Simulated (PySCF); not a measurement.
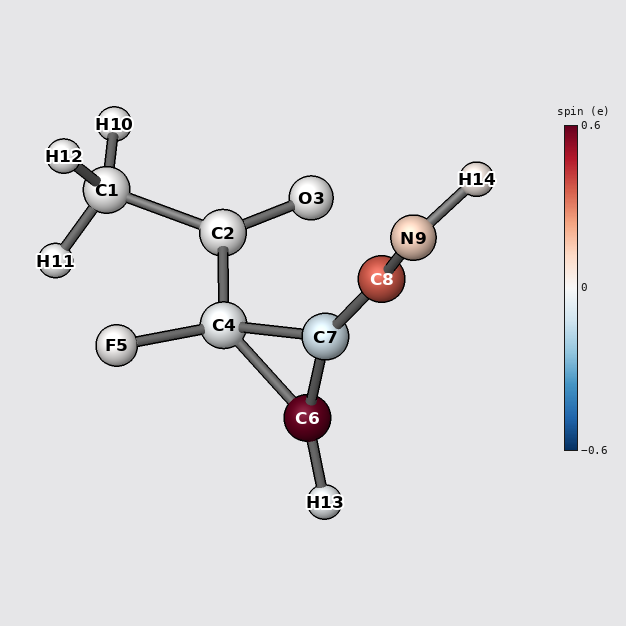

Atoms are coloured by their Mulliken spin populations. The species is neutral and a spin doublet. The geometry was computed by an optimisation with GFN2-xTB. No frequency run is at hand to confirm it as a minimum. Method: UKS B3LYP, pcH-1 on C F H N O, non-relativistic (PySCF 2.14.0).

**Which atom carries the largest spin population?**

C6 (0.60 e).

**Which atom has the lowest spin population?**

C7 (−0.11 e); a negative value comes from spin polarisation.

Give the Mulliken spin populations atom by atom.

| atom | value (e) |
| --- | --- |
| C1 | 0.00 |
| C2 | 0.00 |
| O3 | 0.00 |
| C4 | −0.02 |
| F5 | 0.01 |
| C6 | 0.60 |
| C7 | −0.11 |
| C8 | 0.37 |
| N9 | 0.13 |
| H10 | 0.00 |
| H11 | 0.00 |
| H12 | 0.00 |
| H13 | −0.02 |
| H14 | 0.04 |

Mulliken values depend strongly on the basis set.

Time and hardware: the PySCF run behind this (14 atoms in its input) took 64 s of wall time on one thread of Arm Neoverse V2, with a peak memory of 1.1 GiB. The host was shared with other jobs, which can slow a run.
